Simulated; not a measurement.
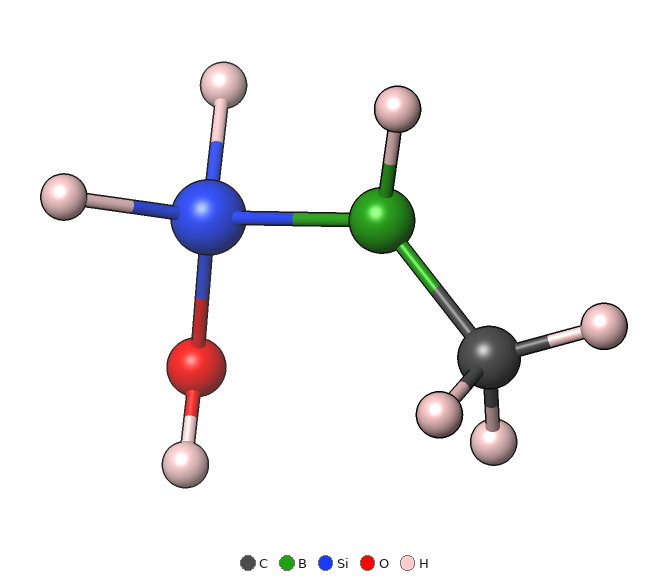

The picture shows the input geometry.

Input:

```yaml
crystal:
  periodic: [false, false, false]
  atoms:
    - {symbol: C, position_ang: [-1.384279, 0.936966, -0.161329]}
    - {symbol: B, position_ang: [-0.308849, 0.369562, 0.803707]}
    - {symbol: Si, position_ang: [1.162884, -0.899784, 0.275289]}
    - {symbol: O, position_ang: [1.071243, -1.497659, -1.270124]}
    - {symbol: H, position_ang: [-1.543257, 0.375455, -1.083892]}
    - {symbol: H, position_ang: [-0.980737, 1.922593, -0.455442]}
    - {symbol: H, position_ang: [-2.344004, 1.155605, 0.313853]}
    - {symbol: H, position_ang: [-0.301295, 0.758777, 1.941998]}
    - {symbol: H, position_ang: [1.141118, -2.104580, 1.149157]}
    - {symbol: H, position_ang: [2.475178, -0.210610, 0.494677]}
    - {symbol: H, position_ang: [1.077398, -0.863327, -1.987193]}
basis:
  gaussian: {orbitals: "6-31G*"}
hamiltonian: {xc: {name: PBE}, dispersion: d3bjatm}
md: {timestep: 1 fs, n_steps: 50, ensemble: nvt_langevin, temperature: 1000, initial_velocities: maxwell_boltzmann, friction: 0.01, seed: 436}
```

Command:

```sh
dft run in.yaml --threads 2 --pin off --events-out ev --progress --plain --max-ram 4352MiB
```

What the program printed (its end):

```
mean field -11741.75150784 eV, -431.5014090680 hartree, gradient 7.6e-6 eV, S^2 0.000000; 1 other end points of the search recorded, 0 dependent functions left out
the calculation of the forces begins
reference -11741.75154083 eV, -431.5014102806 hartree; 20, 20 occupied and 58, 58 virtual orbitals, 965 factors
md step    50: t =    50.00 fs  T =   981.0 K  F+E_penalty+E_count = -11741.95117401 eV  E_kin = 1.394806 eV  (28 SCF iters, 3 dispersion substeps)
Total energy: -11741.95120700 eV, -431.5087478770 hartree
Atom 0 at    -1.277056     0.454593    -0.281856 Å, force    -1.058262    -0.203660    -0.265647 eV/Å
Atom 1 at    -0.286220     0.402016     0.847611 Å, force     1.341599    -1.677481     0.408432 eV/Å
Atom 2 at     1.447845    -0.631373     0.253326 Å, force     0.731364     1.811115     0.411474 eV/Å
Atom 3 at     0.844454    -1.478744    -1.022189 Å, force    -0.193044    -1.164142    -1.764116 eV/Å
Atom 4 at    -1.875213    -0.453100     0.033519 Å, force     0.421394    -0.037112    -0.136850 eV/Å
Atom 5 at    -0.882770     0.249077    -1.270272 Å, force    -0.058341     0.015322    -0.564504 eV/Å
Atom 6 at    -2.074660     1.193199    -0.267534 Å, force    -0.207963     0.686639    -0.106404 eV/Å
Atom 7 at    -0.636022     0.487466     1.970240 Å, force    -0.029412     0.623064     0.691348 eV/Å
Atom 8 at     2.443044    -1.373643     1.084484 Å, force    -0.333644    -0.549014     0.487722 eV/Å
Atom 9 at     2.515240     0.384057    -0.191804 Å, force    -0.394116     0.139671    -0.155889 eV/Å
Atom 10 at     1.361219    -1.765796    -1.820451 Å, force    -0.219575     0.355597     0.994435 eV/Å
Dipole moment:    -0.132999    -0.023060    -0.234406 e Å
```

The calculation finished and met its thresholds.

Time and hardware: the run behind this (11 atoms in its input) took 61 s of wall time on 2 threads of Arm Neoverse V2. The host was shared, and the program was a development build.
